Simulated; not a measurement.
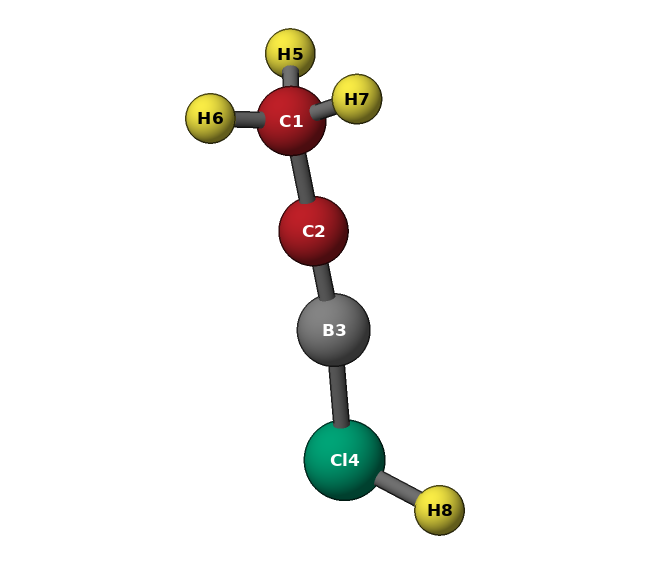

The questions are on Mulliken charges. Computed geometry: PBE0-D4/def2-TZVP optimisation. No frequency run is at hand to confirm it as a minimum. Level of theory: RKS PBE0-D4/def2-TZVP.

List the Mulliken charges.

```csv
atom,value (e)
C1,−0.31
C2,0.18
B3,−0.63
Cl4,0.12
H5,0.13
H6,0.13
H7,0.14
H8,0.24
```

Mulliken values depend strongly on the basis set and can even reverse the polarity of a bond.

Run time: the PBE0-D4/def2-TZVP run behind this (8 atoms in its input) needed 42 s of wall time on 2 threads of Arm Neoverse V1. The host was shared, so the time is rough. The program was a development build.
